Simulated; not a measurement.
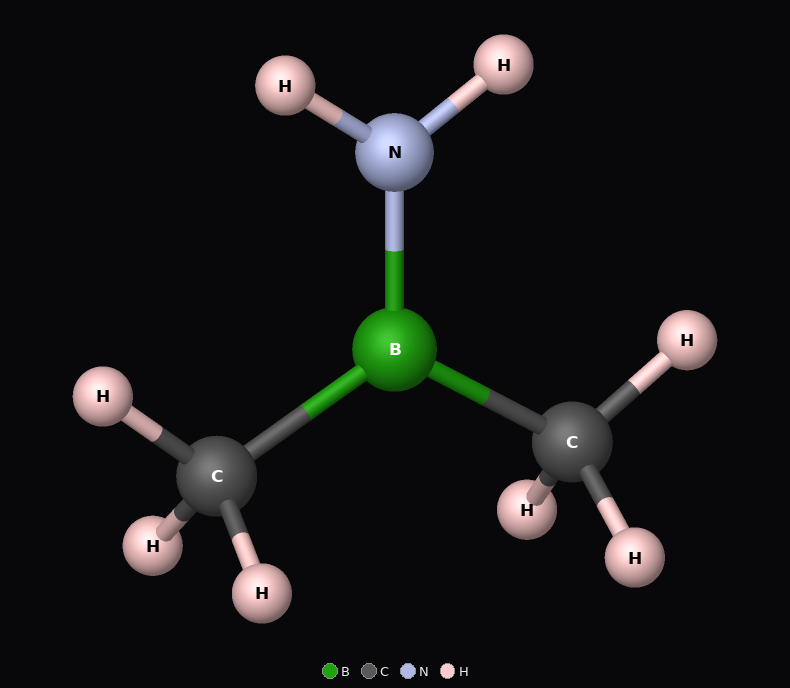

Sticks follow a distance rule. Harmonic vibrations computed with RKS PBE0-D4/def2-TZVP at a stationary point of the same level.

Minimum or transition state?

A minimum: no imaginary frequency, and the lowest mode lies at 68 cm⁻¹.

List the wavenumbers.

30 modes: 68, 123, 301, 359, 390, 559, 592, 722, 798, 814, 888, 919, 954, 1218, 1315, 1349, 1376, 1448, 1453, 1467, 1489, 1640, 3032, 3036, 3095, 3100, 3112, 3113, 3613, 3711 cm⁻¹.

Run time: the PBE0-D4/def2-TZVP vibrational analysis behind this (12 atoms in its input) took 34 s of wall time on 8 threads of Intel Xeon 6975P-C. The host was shared with other jobs. The program was a development build.
